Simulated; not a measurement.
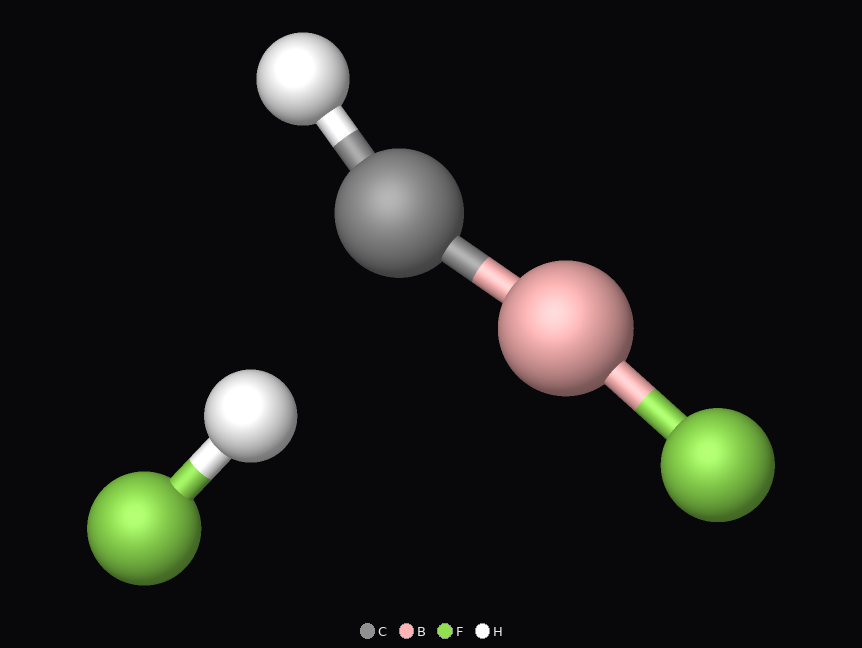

Rendered structure (ball-and-stick style).

Charge −1, singlet. The computed structure is the end point of a PBE0-D4/def2-TZVPD optimisation. No frequency run is at hand to confirm it as a minimum.

What is the molecular formula?

Answer. CH₂BF₂⁻, 6 atoms: 1 carbon, 2 hydrogen, 1 boron and 2 fluorine. Judged by distances it falls into 2 fragments: CHBF, HF.

Give the symmetry (Schoenflies symbol).

Answer. Cs.

How many sets of symmetry-equivalent atoms are there?

Answer. 6: 1 C, 1 B, 1 F, 1 F, 1 H, 1 H.

How many bonds of each kind are drawn?

Answer. 1 C–B, 1 B–F, 1 F–H, 1 C–H. Sticks follow a distance rule.

Time and hardware: a run of the PBE0-D4/def2-TZVPD calculation behind this (6 atoms in its input) needed 35 s of wall time on 2 threads of Arm Neoverse V2. The host was shared, and the program was a development build.
